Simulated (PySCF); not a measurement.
System: C₅H₄Cl₃FHf (SMILES F[c-]12->[Hf+]345([Cl])([Cl])([Cl])<-[cH]([cH]->3[cH]->41)[cH]->52).

| atom | x (Å) | y (Å) | z (Å) |
| --- | --- | --- | --- |
| Hf | 0.0688 | 0.0586 | -1.3595 |
| C | 0.4037 | -1.0953 | 0.8815 |
| F | 0.9152 | -2.3114 | 0.9063 |
| C | 1.1534 | 0.0987 | 0.9045 |
| C | 0.2166 | 1.1655 | 0.8427 |
| C | -1.0838 | 0.6145 | 0.7588 |
| C | -0.9714 | -0.8005 | 0.7617 |
| H | 2.2365 | 0.1732 | 0.9767 |
| H | 0.4623 | 2.2272 | 0.8419 |
| H | -2.0130 | 1.1774 | 0.6812 |
| H | -1.7768 | -1.5300 | 0.7036 |
| Cl | 2.2859 | 0.0478 | -2.1493 |
| Cl | -0.9521 | 1.9318 | -2.3473 |
| Cl | -0.9648 | -1.8013 | -2.3596 |

Geometry: PBE0-D3(BJ)/def2-SVP; core potentials replace the inner electrons of Hf.

Method: B3LYP/def2-SVPD, SCF density, gas phase, scalar-relativistic core potentials on the heavy atoms in PySCF.

Question: What can the converged electron density and electron localisation function tell about the bonding?

Answer: C–F (1.32 Å): ρ is about 2.4 e/Å³ halfway; the ELF peaks at about 0.85 between the atoms, as expected for a polar covalent bond.
C–C (1.41 Å): ρ at the midpoint is about 2 e/Å³; the ELF peaks at about 0.95 between the atoms, as expected for localised, covalent bonding.
C–H (1.09 Å): ρ is about 2 e/Å³ halfway; the ELF climbs to about 1 towards the hydrogen, as it does in any bond to H (a covalent bond by its length).

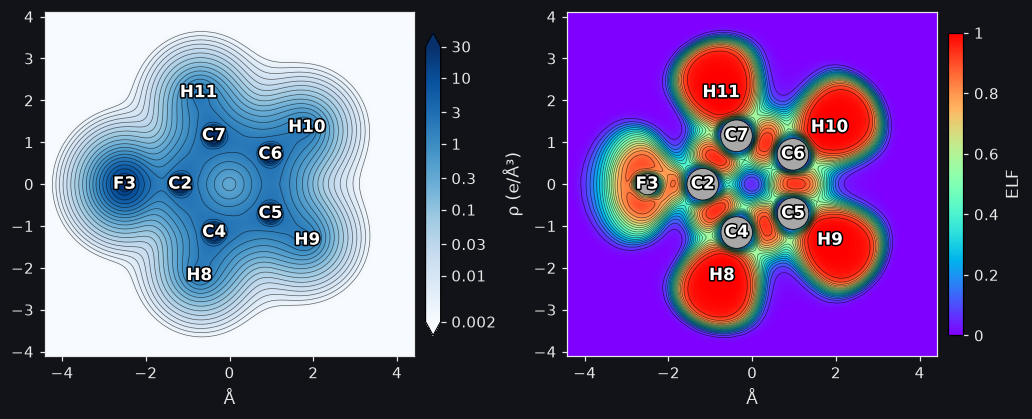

Computed electron density and electron localisation function on the plane of atoms C4, C2 and C7, in this order. Grey discs cover the atomic cores in the ELF map. 

The TDDFT B3LYP/def2-SVPD run behind this (14 atoms in its input) took 12 min of wall time on one thread of AMD EPYC, with a peak memory of 1.5 GiB. The host was shared, so the time is rough.
